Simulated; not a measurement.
## How many bands does the GW gap of WSSe/WSSe (bilayer of trigonal-prismatic sheets) need?

Wanted: a G0W0 gap for WSSe/WSSe (bilayer of trigonal-prismatic sheets) that is converged in bands and cutoff, or an estimate of the limit.

Program: an electronic-structure code. Level of theory: G0W0 on PBE, plane waves, PAW; PAW set soft_1. Results are calculated unless marked as measured.

## Step 1: Set-up

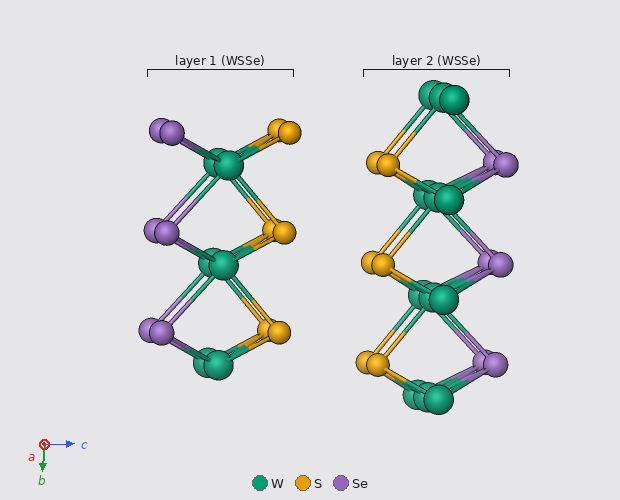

The starting structure, seen from the side, with the c axis across the page (tungsten teal, sulfur orange, selenium purple). 2×3×1 cells are drawn. Bonds to atoms that aren't drawn are left out. Some periodic images of atoms are drawn too.

The cell holds 6 atoms: 2 W, 2 S and 2 Se. Cell: a = 3.221 Å, b = 3.221 Å, c = 42.000 Å, α = 90.0°, β = 90.0°, γ = 120.0°. Regions: layer 1 (WSSe), 3 atoms (1 W, 1 S and 1 Se); layer 2 (WSSe), 3 atoms (1 W, 1 S and 1 Se). Vacuum lies along c.

The structure was relaxed with PBE-D3(BJ). The runs that relaxed it are not among those shown. Spin-orbit coupling is left out unless a step names it. The Coulomb interaction is cut off across the vacuum.

## Step 2: 224 empty bands, screening to 41 eV

Now the one-shot GW correction: screening in the RPA, then the self-energy of the levels asked for. This step takes PAW set soft_1 files.

File input.yaml:

```yaml
crystal:
  lattice:
    - [3.2206150645, 0.0, 0.0]
    - [-1.6103075322, 2.7891344616, 0.0]
    - [0.0, 0.0, 42.0]
  atoms:
    - { symbol: W, position: [0.3333333333, 0.6666666667, 0.4291221731] }
    - { symbol: S, position: [0.6666666667, 0.3333333333, 0.465782049] }
    - { symbol: Se, position: [0.6666666667, 0.3333333333, 0.3882257129] }
    - { symbol: W, position: [0.0, 0.0, 0.5708609256] }
    - { symbol: S, position: [0.3333333333, 0.6666666667, 0.534226794] }
    - { symbol: Se, position: [0.3333333333, 0.6666666667, 0.6117742871] }
  periodic: [true, true, false]
kpoints:
  mp_grid: { grid: [6, 6, 1] }
hamiltonian:
  xc: pbe
  pseudopotentials: { kind: paw, paw: { folder: soft_1 } }
scf:
  occupations: { method: fixed }
gw:
  n_empty_bands: 224
  ecut_chi: 41
  qp_bands: [v2, c2]
  qp_kpoints: band_edges
  screening: { model: contour_deformation }
```

The run is started by

```bash
$ dft run input.yaml --threads 4 --pin off --max-ram 17510MiB --backend cpu --events-out ev --progress --plain --runs-dir out
```

Numbers of over 12 decimals in the logs are rounded to 6 here.

Output:

```text
Engine: dft, aarch64-unknown-linux-gnu
Pseudopotentials: kind: paw
Pseudopotential: W, paw, valence charge 14, recommended cutoff 420 eV (normal), soft_1/W.paw
Pseudopotential: S, paw, valence charge 6, recommended cutoff 420 eV (normal), soft_1/S.paw
Pseudopotential: Se, paw, valence charge 16, recommended cutoff 420 eV (normal), soft_1/Se.paw
Functional definition: PBE
  parameter kappa = 0.804
  parameter beta = 0.066725
  exchange = pbe_x(kappa = kappa, mu = beta*pi^2/3)
  correlation = pbe_c(beta = beta)
Crystal: 6 atoms, lattice volume = 377.275 Å³
Basis set: ecut = 420 eV, 7485 PW (Γ)
Bands: 44, of which v1, the nominal top of the filled ones, is band 36 counted from 1 (35 counted from 0)
Symmetry: 6 space group operations
Space group: P3m1 (ITA 156), of the structure as read, at distance tolerance 7.2e-5 Å
k-points: 7 of 36 (time reversal used)
Non-local potential: W, projectors of the file, l = 0: 3, l = 1: 2, l = 2: 2, l = 3: 1
Non-local potential: S, projectors of the file, l = 0: 2, l = 1: 2, l = 2: 1
Non-local potential: Se, projectors of the file, l = 0: 2, l = 1: 2, l = 2: 3, l = 3: 1
PAW form: soft (Blöchl's): semilocal exchange-correlation on the pseudo side does not see the compensation charge
PAW one-centre angular grid: W, 590 points (default); XC on 64 Gauss nodes
PAW one-centre angular grid: S, 110 points (default); XC on 64 Gauss nodes
PAW one-centre angular grid: Se, 590 points (default); XC on 64 Gauss nodes
Initial density: superposition of atomic densities (neutral atoms: chi_scale 0, normalization atom)
Initial wavefunctions: pseudopotential atomic-orbital guess
Functional: x = pbe(κ = 0.804, μ = 0.219515), c = pbe(β = 0.066725)
SCF iter   1: F=—  HF=-33518.874711 eV  |F-HF|=—  |Δ(HF+E_count)|=         —  Δρ=2.21e-2  dr2=2.99e0  ethr=3.10e-3  ⟨swp⟩=7.0  Hψ=1495  notcnv=0  defer=36
preconditioner: auto → Resta (q_TF=auto, 2.070 Å⁻¹)  ε∞=2.7  [insulator: Δε(μ)=1.211 eV  Ē_g=8.836 eV  n_scr=26 (ndim 8)  ℏωp=11.5 eV  f_vac=0.685  ε∞_Penn≈2.7  vacuum switching on, ρ_ref=5.7e-3 e/Å³]
SCF iter   2: F=—  HF=-33518.333148 eV  |F-HF|=—  |Δ(HF+E_count)|=   5.42e-1  Δρ=1.12e-2  dr2=1.57e0  ethr=3.10e-3  ⟨swp⟩=4.1  Hψ=621  notcnv=0  defer=36
SCF iter   3: F=—  HF=-33518.272123 eV  |F-HF|=—  |Δ(HF+E_count)|=   6.10e-2  Δρ=7.39e-3  dr2=1.36e0  ethr=2.18e-3  ⟨swp⟩=4.3  Hψ=605  notcnv=0  defer=41
SCF iter   4: F=—  HF=-33518.143430 eV  |F-HF|=—  |Δ(HF+E_count)|=   1.29e-1  Δρ=2.65e-3  dr2=2.93e-2  ethr=1.89e-3  ⟨swp⟩=3.3  Hψ=433  notcnv=0  defer=40
SCF iter   5: F=—  HF=-33518.156606 eV  |F-HF|=—  |Δ(HF+E_count)|=   1.32e-2  Δρ=1.84e-3  dr2=1.41e-2  ethr=4.07e-5  ⟨swp⟩=4.3  Hψ=702  notcnv=0  defer=42
SCF iter   6: F=—  HF=-33518.153783 eV  |F-HF|=—  |Δ(HF+E_count)|=   2.82e-3  Δρ=5.19e-4  dr2=1.37e-3  ethr=1.96e-5  ⟨swp⟩=3.4  Hψ=602  notcnv=0  defer=42
SCF iter   7: F=—  HF=-33518.153991 eV  |F-HF|=—  |Δ(HF+E_count)|=   2.08e-4  Δρ=2.05e-4  dr2=2.12e-4  ethr=1.90e-6  ⟨swp⟩=3.1  Hψ=531  notcnv=0  defer=41
SCF iter   8: F=—  HF=-33518.154059 eV  |F-HF|=—  |Δ(HF+E_count)|=   6.76e-5  Δρ=1.53e-4  dr2=3.76e-4  ethr=2.95e-7  ⟨swp⟩=3.4  Hψ=655  notcnv=0  defer=42
SCF iter   9: F=—  HF=-33518.154034 eV  |F-HF|=—  |Δ(HF+E_count)|=   2.44e-5  Δρ=1.22e-4  dr2=8.03e-5  ethr=2.95e-7  ⟨swp⟩=3.0  Hψ=496  notcnv=0  defer=39
SCF iter  10: F=—  HF=-33518.154009 eV  |F-HF|=—  |Δ(HF+E_count)|=   2.49e-5  Δρ=3.21e-5  dr2=3.61e-6  ethr=1.12e-7  ⟨swp⟩=3.1  Hψ=638  notcnv=0  defer=37
SCF iter  11: F=—  HF=-33518.154008 eV  |F-HF|=—  |Δ(HF+E_count)|=   1.66e-6  Δρ=9.37e-6  dr2=5.57e-7  ethr=5.02e-9  ⟨swp⟩=3.9  Hψ=678  notcnv=0  defer=36
SCF iter  12: F=—  HF=-33518.154008 eV  |F-HF|=—  |Δ(HF+E_count)|=   7.46e-8  Δρ=4.14e-6  dr2=1.37e-7  ethr=7.74e-10  ⟨swp⟩=3.1  Hψ=591  notcnv=0  defer=36
SCF iter  13: F=-33518.154008 eV  HF=-33518.154008 eV  |F-HF|=2.43e-8  |Δ(HF+E_count)|=   2.76e-8  Δρ=1.88e-6  dr2=4.20e-8  ethr=1.39e-10  ⟨swp⟩=19.0  Hψ=1659  notcnv=0
SCF 1 converged in 13 iterations: F = -33518.154008 eV  dr2 = 4.20e-8
  greatest PAW one-centre occupation: 1.000 electrons in one spin orbital (limit 2), on the Se atom at site 2 (counted from 0), in its partial waves of l = 2
NSCF: frozen V_eff on 7 k-points
G₀W₀ screening: q 1/7
[... further progress lines ...]
SCF converged after 13 iterations
Free energy (F): -33518.154008 eV
Harris-Foulkes:  -33518.154008 eV  (|F-HF|=2.43e-8)
Internal energy: -33518.154008 eV  (E = F + TS)
E sigma→0 (E₀):  -33518.154008 eV
Fermi energy:    -4.398256 eV
--- Per-component energies (eV) ---
  E_band       = -2258.197633
  E_kinetic    = 1279.421400
  E_local      = -334162.567512  (includes V_loc(G=0)·N_el)
  E_nonlocal   = -690.136696
  E_hartree    = 166422.460177
  E_xc         = -884.953190
  E_vxc        = -811.119069  (∫ρ·V_xc dr)
  E_paw        = -22632.094490  (= ΣΔE_a)
  E_vpaw       = -718.743402  (= ΣTr[D̂ρ^β])
  E_aug_tail   = -0.000431  (compensation charges beyond the density's cutoff)
  E_ewald      = 157149.716735
  E_smearing   = -0.000000  (= −TS)
  E_closure    = 0.000000  (closes the sum)
  Σ components = -33518.154008   (vs F -33518.154008, Δ=0.00e0)
--- Band table (eV; the first three rows and the last of 7) ---
  k-point 0: bands = [... 32 lower, -6.2036, -6.2036, -5.4940, -4.3983, -2.1569, -2.1569, -2.0009, -2.0009, ... 4 higher]
  k-point 1: bands = [... 32 lower, -6.5504, -6.3702, -5.6011, -5.1424, -2.9111, -2.7056, -2.3545, -2.2668, ... 4 higher]
  k-point 2: bands = [... 32 lower, -6.3329, -6.2872, -6.2281, -6.0785, -2.8495, -2.5958, -2.5950, -2.4621, ... 4 higher]
  k-point 6: bands = [... 32 lower, -7.4866, -7.3253, -5.0769, -4.9798, -3.2629, -3.1773, -2.0622, -1.9859, ... 4 higher]
--- G₀W₀: contour deformation, 7 samples at zero and on the imaginary axis and 1 off it, 36 q-points, 224 empty bands' worth ---
  eigenvalues of the whole cell's RPA ε∞ on this k-mesh (on a slab, of 1 + 4πα/V) = 1.2512, 5.2838, 5.2838; static W/v taken at q = 0 is 0.347431
  gw.qp_kpoints: band_edges: 5 of 7 stored k-points solved, in 1 pass; an edge of the gap read off the rows below is read off those points alone
    valence top: of the k-points left out ik 3 came nearest to being solved in a further pass, in band 36 (counted from 1, as in the quasiparticle table): it holds the edge there only if its correction is more favourable than any solved in that band by at least 1.491 eV; those differ by 0.118 eV
    conduction bottom: of the k-points left out ik 2 came nearest to being solved in a further pass, in band 37 (counted from 1, as in the quasiparticle table): it holds the edge there only if its correction is more favourable than any solved in that band by at least 0.523 eV; those differ by 0.202 eV
    ik  band        ε_KS         Σx   Σc(E_QP)       V_xc       Z   E_QP_lin       E_QP  E_QP is
     0    35     -5.4940   -18.2252     1.2732   -17.0630  0.7420    -5.3833    -5.3829  root
     0    36     -4.3983   -19.1526     1.0875   -18.3351  0.7514    -4.1293    -4.1282  root
     0    37     -2.1569   -13.8582    -3.5953   -18.3354  0.7461    -1.2505    -1.2750  root
     0    38     -2.1569   -13.8582    -3.5953   -18.3354  0.7461    -1.2505    -1.2750  root
     1    35     -5.6011   -18.8038     1.4139   -17.5381  0.7412    -5.4533    -5.4529  root
     1    36     -5.1424   -19.0080     1.3950   -17.8213  0.7471    -4.9349    -4.9341  root
     1    37     -2.9111   -12.9826    -3.2887   -16.9883  0.7543    -2.1802    -2.1941  root
     1    38     -2.7056   -13.2466    -3.3731   -17.3872  0.7539    -1.9209    -1.9381  root
     4    35     -5.8013   -19.2820     1.6825   -17.7564  0.7409    -5.6449    -5.6444  root
     4    36     -5.7026   -19.3306     1.6872   -17.8030  0.7407    -5.5435    -5.5430  root
     4    37     -3.3725   -13.1061    -3.1790   -16.9645  0.7566    -2.6820    -2.6931  root
     4    38     -3.0740   -13.5550    -3.3057   -17.6110  0.7533    -2.3088    -2.3237  root
     5    35     -5.6032   -18.6068     1.3981   -17.3478  0.7460    -5.4645    -5.4642  root
     5    36     -5.4829   -18.7156     1.4045   -17.4631  0.7461    -5.3313    -5.3309  root
     5    37     -2.7859   -14.5712    -3.4844   -18.8231  0.7453    -2.0010    -2.0184  root
     5    38     -2.5911   -14.7346    -3.5295   -19.0593  0.7430    -1.7756    -1.7959  root
     6    35     -5.0769   -18.6267     0.9097   -17.9090  0.7487    -4.8856    -4.8850  root
     6    36     -4.9798   -18.6628     0.9100   -17.9511  0.7488    -4.7822    -4.7816  root
     6    37     -3.2629   -15.6391    -3.3107   -19.7969  0.7472    -2.3961    -2.4157  root
     6    38     -3.1773   -15.6251    -3.3050   -19.7789  0.7473    -2.3085    -2.3284  root
```

Elapsed: 1.9 min, on 4 threads of Arm Neoverse V1, shared host; peak memory 2.6 GiB.

This step gave:

```
bands summed                                 : 260
plane waves in the screening matrix          : 229
q-points in the mesh                         : 36
G0W0 gap on the mesh                         : 1.435 eV
k of the valence top                         : 0, 0, 0
k of the conduction bottom                   : 0.1667, 0.1667, 0
starting gap on the mesh                     : 1.026 eV
Z at the valence top                         : 0.7514
Z at the conduction bottom                   : 0.7566
least direct G0W0 gap on the computed points : 2.366 eV
```

The gap on the mesh goes from 1.03 eV to 1.44 eV, a correction of +0.41 eV. Between the two edge states, bare exchange in place of the xc potential would open the gap by 4.68 eV, and correlation takes back 4.27 eV.

## Step 3: 556 empty bands, screening to 75 eV

Another rung: the empty bands reach about as high as the screening cutoff, so the two stay in balance.

input.yaml: that of step 2 with these lines changed.

```diff
@@ -20,5 +20,6 @@
   occupations: { method: fixed }
+  convergence: { dr2_threshold: 1.0e-10 }
 gw:
-  n_empty_bands: 224
-  ecut_chi: 41
+  n_empty_bands: 556
+  ecut_chi: 75.0
   qp_bands: [v2, c2]
```

Output:

```text
[...]
Crystal: 6 atoms, lattice volume = 377.275 Å³
Basis set: ecut = 420 eV, 7485 PW (Γ)
Bands: 44, of which v1, the nominal top of the filled ones, is band 36 counted from 1 (35 counted from 0)
[... 1 set-up line as in the run before ...]
[...]
k-points: 7 of 36 (time reversal used)
[...]
SCF iter   1: F=—  HF=-33518.874711 eV  |F-HF|=—  |Δ(HF+E_count)|=         —  Δρ=2.21e-2  dr2=2.99e0  ethr=3.10e-3  ⟨swp⟩=7.0  Hψ=1495  notcnv=0  defer=36
[...]
SCF iter  17: F=-33518.154008 eV  HF=-33518.154008 eV  |F-HF|=1.75e-10  |Δ(HF+E_count)|=  2.91e-11  Δρ=4.38e-8  dr2=9.74e-12  ethr=1.00e-12  ⟨swp⟩=18.1  Hψ=1869  notcnv=0
SCF 1 converged in 17 iterations: F = -33518.154008 eV  dr2 = 9.74e-12
[...]
NSCF: frozen V_eff on 7 k-points
G₀W₀ screening: q 1/7
[... further progress lines ...]
SCF converged after 17 iterations
Free energy (F): -33518.154008 eV
[...]
Internal energy: -33518.154008 eV  (E = F + TS)
E sigma→0 (E₀):  -33518.154008 eV
Fermi energy:    -4.398136 eV
[...]
--- Band table (eV; the first three rows and the last of 7) ---
  k-point 0: bands = [... 32 lower, -6.2034, -6.2034, -5.4939, -4.3981, -2.1568, -2.1568, -2.0008, -2.0008, ... 4 higher]
  k-point 1: bands = [... 32 lower, -6.5502, -6.3700, -5.6009, -5.1423, -2.9109, -2.7054, -2.3543, -2.2666, ... 4 higher]
  k-point 2: bands = [... 32 lower, -6.3327, -6.2871, -6.2280, -6.0784, -2.8494, -2.5956, -2.5948, -2.4620, ... 4 higher]
  k-point 6: bands = [... 32 lower, -7.4865, -7.3252, -5.0767, -4.9797, -3.2627, -3.1771, -2.0620, -1.9858, ... 4 higher]
[...]
0    35     -5.4939   -18.2252     0.9930   -17.0630  0.7357    -5.6638    -5.6630  root
     0    36     -4.3981   -19.1526     0.7461   -18.3351  0.7432    -4.4697    -4.4696  root
     0    37     -2.1568   -13.8583    -3.9175   -18.3355  0.7386    -1.5885    -1.5971  root
     0    38     -2.1568   -13.8583    -3.9175   -18.3355  0.7386    -1.5885    -1.5971  root
     1    35     -5.6009   -18.8038     1.1206   -17.5381  0.7343    -5.7465    -5.7461  root
     1    36     -5.1423   -19.0081     1.0768   -17.8213  0.7395    -5.2525    -5.2522  root
     1    37     -2.9109   -12.9826    -3.5797   -16.9883  0.7479    -2.4806    -2.4849  root
     1    38     -2.7054   -13.2466    -3.6669   -17.3872  0.7477    -2.2259    -2.2317  root
[...]
6    35     -5.0767   -18.6268     0.6012   -17.9090  0.7423    -5.1936    -5.1933  root
     6    36     -4.9797   -18.6628     0.5994   -17.9511  0.7423    -5.0922    -5.0920  root
     6    37     -3.2627   -15.6392    -3.6472   -19.7969  0.7395    -2.7462    -2.7522  root
     6    38     -3.1771   -15.6251    -3.6429   -19.7789  0.7396    -2.6603    -2.6662  root
```

It took 11 min on 4 threads; peak memory 7 GiB.

This step gave:

```yaml
bands_summed: 592
plane_waves_in_the_screening_matrix: 539
q_points_in_the_mesh: 36
g0w0_gap_on_the_mesh: 1.498 eV
k_of_the_valence_top: 0, 0, 0
k_of_the_conduction_bottom: 0.1667, 0.1667, 0
starting_gap_on_the_mesh: 1.026 eV
z_at_the_valence_top: 0.7432
z_at_the_conduction_bottom: 0.7504
least_direct_g0w0_gap_on_the_computed_points: 2.340 eV
```

Against the run with 6×6×1 mesh, 224 empty bands, screening to 41 eV, PAW set soft_1 files, the gap moves by +0.06 eV.

## Step 4: Convergence and cost

Times are wall times on 4 threads of Arm Neoverse V1, shared host, good to a factor of about two.

```
 mesh           files            frequency  bands summed  cutoff (eV)  start (eV)  G0W0 (eV)     time  host memory (GiB)
6×6×1  PAW set soft_1  contour deformation           260           41       1.026      1.435  1.9 min                2.6
6×6×1  PAW set soft_1  contour deformation           592           75       1.026      1.498   11 min                7.0
```

The parts of the quasiparticle energy at the two band edges (eV; QP = start + Σx + Σc − Vxc):

```
      run               edge  start      Σx     Σc     Vxc     Z     QP
260 bands        valence top  -4.40  -19.15   1.09  -18.34  0.75  -4.13
260 bands  conduction bottom  -3.37  -13.11  -3.18  -16.96  0.76  -2.69
592 bands        valence top  -4.40  -19.15   0.75  -18.34  0.74  -4.47
592 bands  conduction bottom  -3.37  -13.11  -3.46  -16.96  0.75  -2.97
```

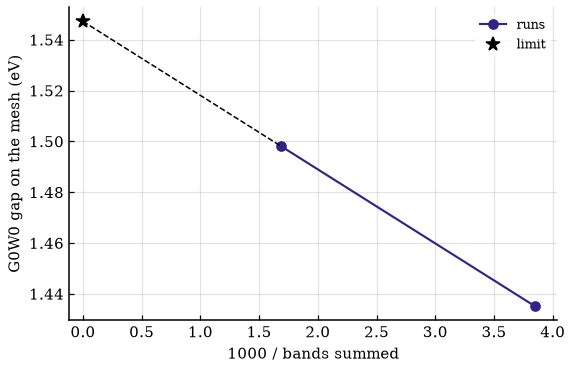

The gap against one over the number of bands; the dashed line carries the two highest rungs to the limit.

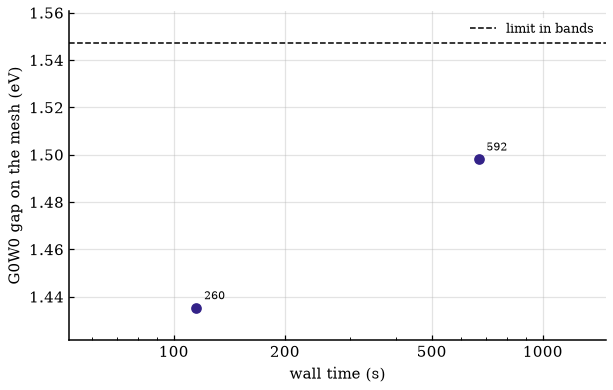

Result against wall time.

## Step 5: Outcome

| Property | Result |
| --- | --- |
| 260 bands, 41 eV | 1.435 eV |
| 592 bands, 75 eV | 1.498 eV |
| estimated limit in bands and cutoff | 1.55 eV |
| mesh and start | 6×6×1, PBE |

**Reading.** A line in one over the bands through the two rungs gives 1.55 eV, +0.05 eV from the top rung; with two points alone it is an unchecked estimate. The rungs stand 0.11 eV (260 bands) and 0.05 eV (592 bands) from it. From 260 to 592 bands the gap moves by +0.06 eV while the time grows 5.8-fold. Σc changes by −0.34 eV at the valence top and −0.28 eV at the conduction bottom, so the levels themselves move more than the gap between them. The mesh in the plane is coarse for a sheet; gap and any exciton binding can still move on denser ones. The many-body steps are scalar-relativistic: spin-orbit coupling is not in them.

[Paths, hosts, dates, memory and timing lines, banners, echoed tables and standing remarks are left out of the program output.]

[Logs are printed without paths, hosts, clocks, repeated set-up lines and the standing remarks that a program may print on its own settings, such as how far it seeks lower states.]

[Runs of the session that timed out or met a known fault of the program may be left out.]

[Cells called generated may have been cut or substituted from an entry of the Crystallography Open Database or the Materials Project.]

[Hosts, paths, dates, database ids (printed as entryN), source tags and the programs' standing remarks are cut or masked in the printed files.]
